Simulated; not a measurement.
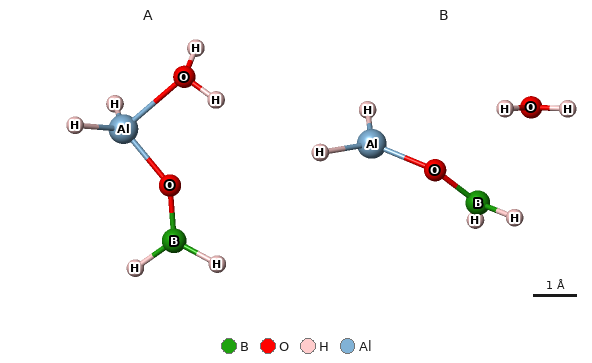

Two geometries of AlBH6O2, drawn at one scale. One is the start of a relaxation, the other its converged end. Style: ball-and-stick. Shown face on.

All numbers below come from an electronic-structure code, RHF/6-31G*. Set-up: no spin polarisation; force threshold 0.03 eV/Å; at most 50 steps.

Which of the two is the end point?

Answer. Structure A is the relaxed one. The run was meant to prepare an end point of a later path (reaction) calculation, from a guessed geometry; whether the relaxed structure still is that end point isn't judged here. After 40 accepted moves (49 points after the start) the energy has fallen by 99.5 kJ/mol. The largest force component goes from 1.2 to 0.02 eV/Å. The line search rejected the trial steps at points 7, 12, 24, 28, 35, 40, 43, 44 and more of the run, counted from 0. The forces were under the threshold at step 42 (counted from 0), but the run went on from there. An H atom moves most after the best rigid fit: 2.32 Å. By element the largest moves are H 2.32 Å, O 1.62 Å, Al 1.19 Å, B 0.93 Å. Near-neighbour distances that change, for instance: Al–O 3.903 → 2.019 Å, B–O 1.375 → 1.329 Å, Al–O 1.712 → 1.746 Å, H–O 0.970 → 0.955 Å. New bonds form, among them: Al–O (3.90 → 2.02 Å). Bond angles that change, for instance: B–O–Al 138.5° → 143.0°, O–Al–H 119.8° → 116.7°, H–O–H 105.9° → 108.4°. Among other motions, groups turn about Al–O by about 45°.

Limits of the set-up: the start holds two separate molecules, 2.2 Å apart at their closest, whose relative position is a soft coordinate and is computed without a dispersion correction; Hartree-Fock leaves out electron correlation.

The run behind this (10 atoms in its input) took 99 s of wall time on one thread of Intel Xeon Platinum 8259CL (Skylake/Cascade Lake), with a peak memory of 0.15 GiB. Command: `dft run input.yaml --threads 1 --pin off --max-ram 2048MiB --backend cpu --events-out ev --progress --plain --runs-dir out`. The host was shared, and the program was a development build.
